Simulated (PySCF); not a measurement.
```xyz
3
charge 0, multiplicity 1
Lr   -0.2632   -0.0410   -0.0390
S     1.0617    0.1653   -1.8989
Cl    1.0019    0.1560    2.0281
```

The computed structure is the end point of a PBE0/RSC97/def2-SVP with core potentials optimisation.

Describe the molecule in this file.

Formula LrSCl. This geometry has Cs symmetry. Coordination: 1 Lr bent.

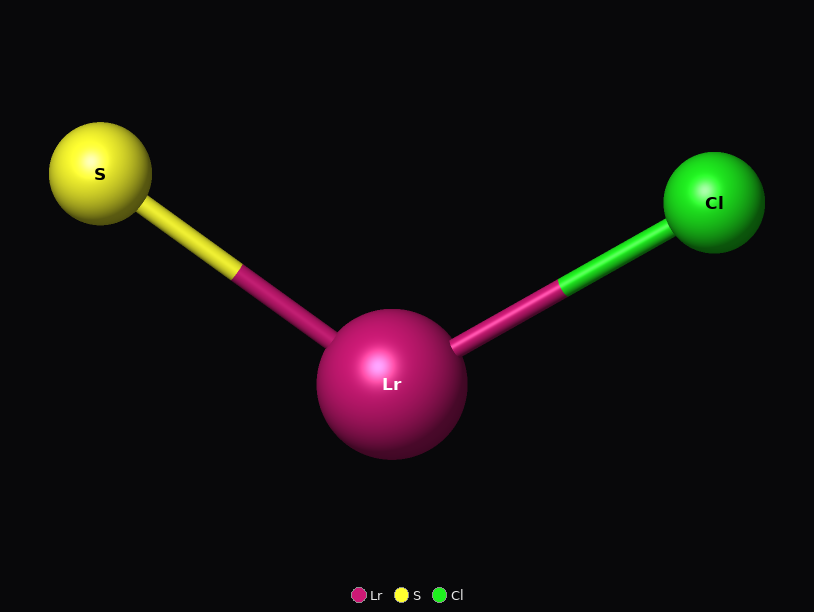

The search tried a few shapes and spins; others may lie lower.

Timing: the calculation behind this (3 atoms in its input) needed 44 s of wall time on 4 threads (processor not recorded).
